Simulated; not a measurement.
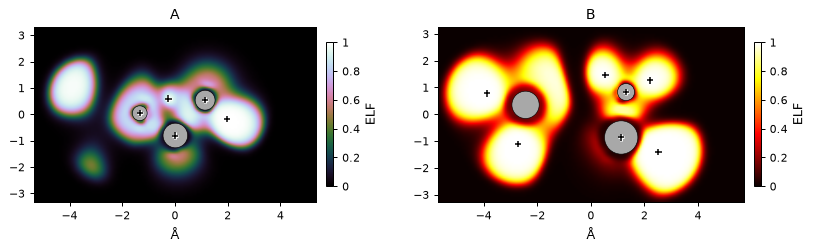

The ELF of 2 systems, each on a plane through atoms (crosses mark nuclei in the plane; grey discs cover the cores).

Computed with RKS PBE0-D4/def2-TZVPP.

System 1: H5NOSi···AsH3, the plane of atoms H4, Si1 and N5. The reactant side of a reaction path; geometry: PBE0-D4/def2-TZVP; a saddle point, not a minimum.

```yaml
atoms:
  - { symbol: Si, position_ang: [-0.9587, 1.1766, 0.3676] }
  - { symbol: O, position_ang: [-1.1518, -0.3078, 1.0648] }
  - { symbol: H, position_ang: [0.2413, 1.6944, 1.0672] }
  - { symbol: H, position_ang: [-2.1348, 2.0580, 0.6010] }
  - { symbol: N, position_ang: [-0.8088, 1.0890, -1.3282] }
  - { symbol: H, position_ang: [1.9975, -1.0964, 1.3917] }
  - { symbol: As, position_ang: [1.8128, -1.3669, -0.0892] }
  - { symbol: H, position_ang: [-1.8360, -0.8612, 0.6834] }
  - { symbol: H, position_ang: [0.0010, 0.6959, -1.7786] }
  - { symbol: H, position_ang: [-1.3577, 1.6682, -1.9389] }
  - { symbol: H, position_ang: [3.1459, -2.0946, -0.2033] }
  - { symbol: H, position_ang: [1.0493, -2.6550, 0.1623] }
```

System 2: CH9BOSi, the plane of atoms B1, C2 and H8. A transition-state structure; geometry: PBE0-D4/def2-TZVP.

```xyz
13

B    -0.3037   -0.6777    0.6920
C    -0.9279    0.8594    1.2528
H    -1.0907   -1.1396   -0.0926
H     0.0077   -1.3335    1.6432
H     0.2045    0.6340    0.4746
O     0.9913   -0.1333   -0.0584
Si    1.1272   -0.3374   -1.7008
H    -1.7711    0.3443    1.7189
H    -1.3596    1.5746    0.5474
H    -0.4002    1.3856    2.0513
H     2.4054    0.2843   -2.1232
H    -0.0068    0.3268   -2.3961
H     1.1239   -1.7876   -2.0091
```

**Match each panel to its system.**

Panel A is system 2, CH9BOSi: the plane holds B, C, H and O. B–O (1.59 Å): the ELF peaks at about 0.85 between the atoms (a polar covalent bond). Panel B is system 1, H5NOSi···AsH3: the plane holds Si, H and N. Si–N (1.70 Å): the ELF peaks at about 0.90 between the atoms: a shared but strongly polarised pair.

Time and hardware: of two timed runs behind this (PBE0-D4/def2-TZVPP; inputs of 12 to 13 atoms), the shorter took 1.9 s of wall time and the longer 4.5 s, on 4 to 8 threads of Arm Neoverse N1 or Arm Neoverse V1. Launch command of the longer: `dft run in.yaml --threads 4 --pin off --events-out ev --progress --plain --max-ram 9574MiB`. The hosts were shared, and the program was a development build.
